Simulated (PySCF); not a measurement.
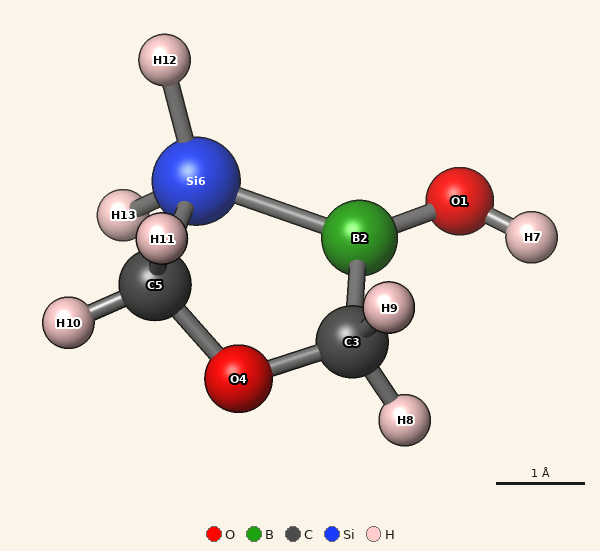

Figure 1. The structure as given in the input (ball-and-stick view, seen at a tilt; atoms are numbered from 1 in the order of the input).

C2H7BO2Si: geometry relaxation

- system: C2H7BO2Si, SMILES OB1COC[SiH2]1
- method: PBE0-D3(BJ)/def2-SVP geometry optimisation, gas phase (PySCF 2.14.0)

It belongs to a series of runs on one base structure; here: constitutional isomer.

**Output**
```
step   0  E = -544.53919810  max force = 0.033655
step   1  E = -544.54455449  max force = 0.008666
step   2  E = -544.54493270  max force = 0.003753
step   3  E = -544.54501565  max force = 0.001526
step   4  E = -544.54504299  max force = 0.001101
step   5  E = -544.54505728  max force = 0.000988
step   6  E = -544.54506503  max force = 0.000768
step   7  E = -544.54507365  max force = 0.000702
step   8  E = -544.54508057  max force = 0.000536
step   9  E = -544.54508514  max force = 0.000441
optimisation converged
```

**Trajectory as extended XYZ (Å, eV, eV/Å), 10 frames, from step=0 to step=9**
```
13
Properties=species:S:1:pos:R:3:forces:R:3 step=0 energy=-14817.66632
O     2.4165    0.6185   -0.1407   -1.1762   1.6598  -0.2077
B     1.1087    0.2910   -0.1382    1.1003  -0.9536   0.1183
C     0.5461   -1.2074    0.0362    0.9280   0.2770   0.7144
O    -0.7757   -1.2785   -0.3192   -1.7306   0.2112  -0.4739
C    -1.5590   -0.1756    0.1549    1.0570  -0.3721   0.5822
Si   -0.5172    1.4073   -0.2446   -1.1172  -0.2167  -0.0179
H     3.0749   -0.0420   -0.0619    0.8257  -1.3606   0.1667
H     1.0835   -1.9599   -0.5681    0.1666   0.0304   0.0725
H     0.6770   -1.5140    1.1209    0.1840   0.1399  -0.3748
H    -2.5270   -0.2339   -0.3181   -0.6090  -0.0446  -0.3942
H    -1.7338   -0.2836    1.2560    0.0817   0.1166  -0.2476
H    -0.8057    2.4347    0.7682    0.1351   0.4170   0.3288
H    -0.9824    1.9265   -1.5558    0.1546   0.0958  -0.2668
13
Properties=species:S:1:pos:R:3:forces:R:3 step=1 energy=-14817.81208
O     2.3403    0.8383    0.0366    0.4456  -0.3184   0.1282
B     1.0828    0.3738   -0.0480   -0.1936   0.1641  -0.1488
C     0.6429   -1.1473   -0.1482   -0.2509  -0.1837  -0.2188
O    -0.7254   -1.2408   -0.5361    0.3926   0.0052   0.1072
C    -1.5456   -0.3268    0.1686   -0.2582   0.0820  -0.2527
Si   -0.6835    1.3779   -0.0691    0.1554  -0.1190   0.0870
H     3.0162    0.1384    0.0843   -0.2790   0.3086  -0.0753
H     1.2336   -1.7097   -0.8979   -0.0730   0.0534   0.0465
H     0.8155   -1.6702    0.8180    0.0012  -0.0054   0.1255
H    -2.5530   -0.3955   -0.2798    0.1251   0.0047   0.1092
H    -1.6402   -0.6022    1.2379    0.0153   0.0108   0.0793
H    -0.9227    2.3826    1.0131   -0.0496   0.0002   0.0086
H    -1.0498    1.9746   -1.3910   -0.0310  -0.0024   0.0039
13
Properties=species:S:1:pos:R:3:forces:R:3 step=2 energy=-14817.82237
O     2.3485    0.8293    0.0318    0.0778  -0.0456   0.0200
B     1.0834    0.3781   -0.0577    0.0232   0.0439  -0.0157
C     0.6430   -1.1476   -0.1442   -0.1930  -0.0482  -0.0830
O    -0.7178   -1.2418   -0.5343    0.1164  -0.0004   0.0415
C    -1.5457   -0.3238    0.1598   -0.0364   0.0109  -0.0452
Si   -0.6797    1.3785   -0.0624    0.0654  -0.0525   0.0337
H     3.0154    0.1292    0.0478   -0.0585   0.0558  -0.0156
H     1.2316   -1.7173   -0.8854    0.0020  -0.0101   0.0081
H     0.8110   -1.6560    0.8348    0.0125   0.0414   0.0244
H    -2.5501   -0.3931   -0.2841    0.0185  -0.0158   0.0143
H    -1.6402   -0.5953    1.2325    0.0058   0.0139   0.0172
H    -0.9322    2.3713    1.0288   -0.0234  -0.0093  -0.0028
H    -1.0560    1.9816   -1.3789   -0.0104   0.0159   0.0031
13
Properties=species:S:1:pos:R:3:forces:R:3 step=3 energy=-14817.82463
O     2.3541    0.8287    0.0220   -0.0785   0.0291  -0.0194
B     1.0875    0.3788   -0.0678    0.0261  -0.0007   0.0326
C     0.6380   -1.1479   -0.1453   -0.0291   0.0158  -0.0544
O    -0.7185   -1.2446   -0.5329    0.0149  -0.0050   0.0082
C    -1.5460   -0.3235    0.1569    0.0246   0.0013   0.0267
Si   -0.6744    1.3761   -0.0572   -0.0082   0.0023  -0.0055
H     3.0183    0.1300    0.0228    0.0511  -0.0546  -0.0001
H     1.2261   -1.7299   -0.8767    0.0149  -0.0249   0.0099
H     0.8062   -1.6371    0.8444    0.0114   0.0232   0.0085
H    -2.5501   -0.3945   -0.2839   -0.0209  -0.0045  -0.0119
H    -1.6386   -0.5911    1.2316    0.0003   0.0054  -0.0027
H    -0.9346    2.3578    1.0419   -0.0059  -0.0039   0.0027
H    -1.0570    1.9904   -1.3672   -0.0007   0.0164   0.0053
13
Properties=species:S:1:pos:R:3:forces:R:3 step=4 energy=-14817.82537
O     2.3564    0.8232    0.0104   -0.0566   0.0479  -0.0220
B     1.0876    0.3798   -0.0756    0.0371  -0.0289   0.0351
C     0.6372   -1.1468   -0.1480    0.0126   0.0395  -0.0257
O    -0.7182   -1.2463   -0.5311   -0.0386  -0.0155  -0.0068
C    -1.5453   -0.3231    0.1571    0.0362  -0.0125   0.0261
Si   -0.6740    1.3771   -0.0533   -0.0243   0.0127  -0.0185
H     3.0175    0.1210    0.0049    0.0363  -0.0421  -0.0002
H     1.2265   -1.7385   -0.8709    0.0013  -0.0134   0.0096
H     0.8081   -1.6207    0.8491    0.0024   0.0037   0.0060
H    -2.5503   -0.3960   -0.2816   -0.0119   0.0003  -0.0110
H    -1.6357   -0.5889    1.2326   -0.0028   0.0029  -0.0052
H    -0.9375    2.3505    1.0524    0.0054  -0.0040   0.0051
H    -1.0613    2.0017   -1.3576    0.0031   0.0095   0.0073
13
Properties=species:S:1:pos:R:3:forces:R:3 step=5 energy=-14817.82576
O     2.3578    0.8222   -0.0056   -0.0084   0.0077  -0.0167
B     1.0889    0.3790   -0.0835   -0.0046  -0.0187   0.0183
C     0.6352   -1.1464   -0.1510    0.0508   0.0204   0.0077
O    -0.7206   -1.2491   -0.5290   -0.0355  -0.0028  -0.0066
C    -1.5447   -0.3237    0.1595    0.0144  -0.0087   0.0076
Si   -0.6733    1.3771   -0.0487   -0.0193   0.0121  -0.0156
H     3.0190    0.1190   -0.0162    0.0042  -0.0040  -0.0024
H     1.2236   -1.7487   -0.8659   -0.0033  -0.0043   0.0030
H     0.8082   -1.6076    0.8525   -0.0055  -0.0053  -0.0028
H    -2.5511   -0.3961   -0.2773   -0.0001   0.0042  -0.0029
H    -1.6331   -0.5884    1.2354   -0.0038   0.0007  -0.0007
H    -0.9344    2.3427    1.0643    0.0099  -0.0042   0.0071
H    -1.0645    2.0132   -1.3462    0.0011   0.0029   0.0040
13
Properties=species:S:1:pos:R:3:forces:R:3 step=6 energy=-14817.82597
O     2.3579    0.8217   -0.0228    0.0231  -0.0110  -0.0098
B     1.0889    0.3780   -0.0898   -0.0204  -0.0042   0.0025
C     0.6345   -1.1465   -0.1525    0.0395  -0.0028   0.0242
O    -0.7226   -1.2508   -0.5263   -0.0188   0.0053  -0.0049
C    -1.5443   -0.3241    0.1630   -0.0018  -0.0047  -0.0039
Si   -0.6732    1.3774   -0.0437   -0.0050   0.0050  -0.0095
H     3.0196    0.1182   -0.0382   -0.0147   0.0174  -0.0035
H     1.2210   -1.7559   -0.8628   -0.0049   0.0040  -0.0030
H     0.8089   -1.6006    0.8544   -0.0078  -0.0073  -0.0056
H    -2.5515   -0.3949   -0.2726    0.0068   0.0023   0.0017
H    -1.6316   -0.5887    1.2389   -0.0037   0.0005   0.0028
H    -0.9280    2.3368    1.0761    0.0092  -0.0040   0.0068
H    -1.0686    2.0226   -1.3354   -0.0013  -0.0005   0.0020
13
Properties=species:S:1:pos:R:3:forces:R:3 step=7 energy=-14817.82620
O     2.3576    0.8218   -0.0509    0.0361  -0.0226  -0.0016
B     1.0885    0.3764   -0.0992   -0.0241   0.0127  -0.0118
C     0.6336   -1.1474   -0.1535    0.0100  -0.0265   0.0319
O    -0.7258   -1.2523   -0.5219    0.0087   0.0122  -0.0014
C    -1.5439   -0.3242    0.1695   -0.0166   0.0023  -0.0090
Si   -0.6726    1.3775   -0.0349    0.0108  -0.0039  -0.0026
H     3.0204    0.1191   -0.0749   -0.0230   0.0260  -0.0029
H     1.2160   -1.7646   -0.8603   -0.0028   0.0109  -0.0088
H     0.8096   -1.5947    0.8563   -0.0068  -0.0056  -0.0078
H    -2.5521   -0.3921   -0.2647    0.0092  -0.0008   0.0044
H    -1.6303   -0.5896    1.2451   -0.0024  -0.0002   0.0045
H    -0.9143    2.3280    1.0954    0.0053  -0.0024   0.0046
H    -1.0755    2.0351   -1.3178   -0.0043  -0.0020   0.0005
13
Properties=species:S:1:pos:R:3:forces:R:3 step=8 energy=-14817.82639
O     2.3573    0.8217   -0.0721    0.0237  -0.0163   0.0028
B     1.0880    0.3752   -0.1057   -0.0121   0.0163  -0.0138
C     0.6329   -1.1486   -0.1537   -0.0149  -0.0275   0.0221
O    -0.7283   -1.2519   -0.5188    0.0216   0.0097   0.0003
C    -1.5439   -0.3237    0.1752   -0.0171   0.0063  -0.0048
Si   -0.6715    1.3778   -0.0274    0.0145  -0.0074   0.0005
H     3.0204    0.1200   -0.1032   -0.0149   0.0160  -0.0012
H     1.2116   -1.7680   -0.8615    0.0002   0.0102  -0.0092
H     0.8102   -1.5949    0.8561   -0.0028  -0.0028  -0.0061
H    -2.5526   -0.3891   -0.2579    0.0058  -0.0022   0.0035
H    -1.6297   -0.5906    1.2506   -0.0004  -0.0010   0.0028
H    -0.9015    2.3220    1.1106    0.0011  -0.0005   0.0020
H    -1.0816    2.0433   -1.3038   -0.0048  -0.0009   0.0010
13
Properties=species:S:1:pos:R:3:forces:R:3 step=9 energy=-14817.82652
O     2.3575    0.8208   -0.0830    0.0017  -0.0031   0.0038
B     1.0878    0.3744   -0.1087    0.0029   0.0086  -0.0074
C     0.6320   -1.1497   -0.1545   -0.0227  -0.0116   0.0040
O    -0.7301   -1.2499   -0.5178    0.0176   0.0024   0.0007
C    -1.5440   -0.3227    0.1793   -0.0079   0.0059   0.0018
Si   -0.6701    1.3781   -0.0222    0.0085  -0.0058   0.0011
H     3.0201    0.1195   -0.1179   -0.0011   0.0002   0.0002
H     1.2081   -1.7667   -0.8664    0.0020   0.0045  -0.0051
H     0.8104   -1.5994    0.8532    0.0015  -0.0006  -0.0026
H    -2.5531   -0.3865   -0.2529    0.0005  -0.0012   0.0011
H    -1.6291   -0.5916    1.2543    0.0014  -0.0014  -0.0001
H    -0.8923    2.3194    1.1199   -0.0014   0.0010   0.0003
H    -1.0859    2.0472   -1.2949   -0.0030   0.0011   0.0021
```

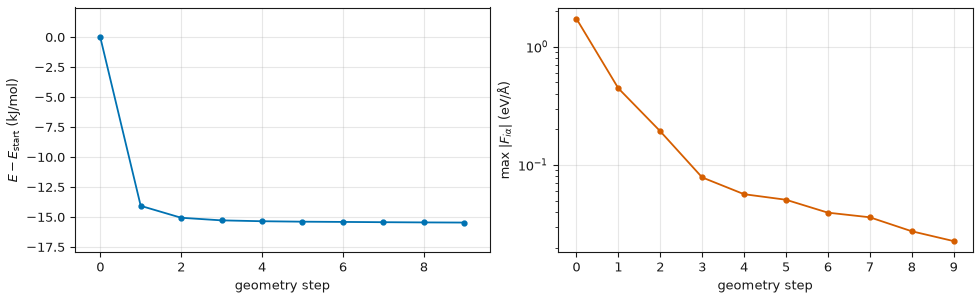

Figure 2. Progress of the relaxation, step by step (steps are counted from 0).

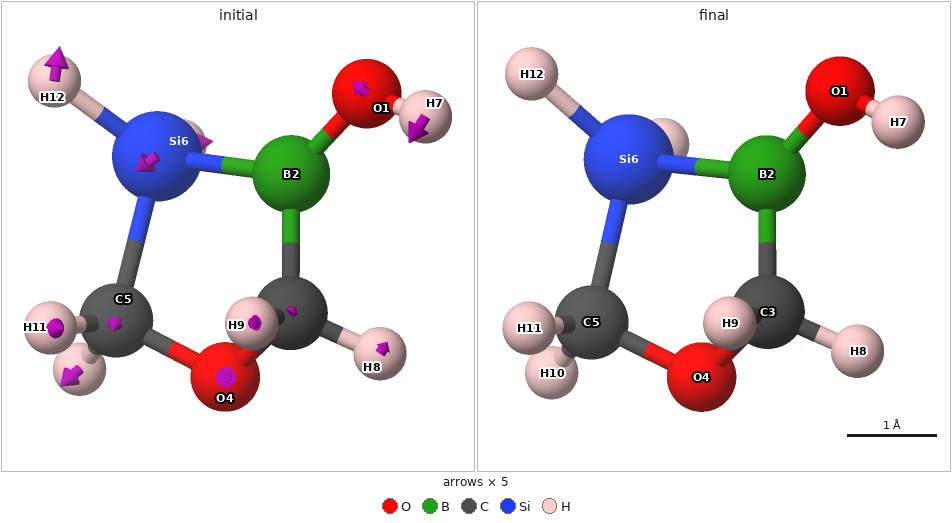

Figure 3. Before (left) and after (right) the relaxation, at one scale (ball-and-stick view, seen at a tilt). The pink arrows give the displacements, magnified 5 times. The largest move after the best rigid fit is that of H12, 0.080 Å. By element the largest moves are H 0.080 Å, Si 0.063 Å, O 0.052 Å, C 0.031 Å, B 0.014 Å. Distances before and after: B2–Si6 1.975 → 2.026 Å, C3–O4 1.371 → 1.413 Å, O1–H7 0.936 → 0.966 Å, Si6–H12 1.471 → 1.497 Å. Among the angles that change: B2–O1–H7 120.7° → 113.9°, C5–Si6–H12 108.9° → 114.1°, B2–Si6–H13 120.2° → 115.2°. Over 9 geometry steps the energy falls by 15.5 kJ/mol. Largest force component: 1.7 eV/Å at the start, 0.023 eV/Å at the end. (Atoms are counted from 1 in the order of the input.)

This output came from the following input.

**Input**
```
{"job": {"xc": "PBE0", "basis": "def2-SVP", "d3": "d3bj", "grid": 1, "shake": 0.01, "kind": "geom"}, "charge": 0, "multiplicity": 1}
O      2.416510     0.618510    -0.140670
B      1.108670     0.291040    -0.138230
C      0.546140    -1.207410     0.036240
O     -0.775740    -1.278460    -0.319210
C     -1.559010    -0.175590     0.154910
Si    -0.517200     1.407300    -0.244560
H      3.074920    -0.042050    -0.061920
H      1.083480    -1.959900    -0.568100
H      0.676970    -1.514040     1.120860
H     -2.527020    -0.233880    -0.318090
H     -1.733830    -0.283560     1.256010
H     -0.805710     2.434680     0.768220
H     -0.982370     1.926490    -1.555790
```

The first line tells a small driver script what to run in PySCF; the rest is the geometry in Å.

Run as:
```bash
OMP_NUM_THREADS=1 python <driver script> task.json out
```

**Results in brief**

| quantity | value |
| --- | --- |
| outcome | converged |
| total energy | −544.545085 hartree |
| dipole moment | 2.24 D |
| point group | C1 |
| hardware | 1 CPU thread, shared host |
| wall time | 61 s |
| peak memory | 0.52 GiB |

Hardware used: one thread of Intel Xeon Platinum 8488C. The machine was shared with other jobs.
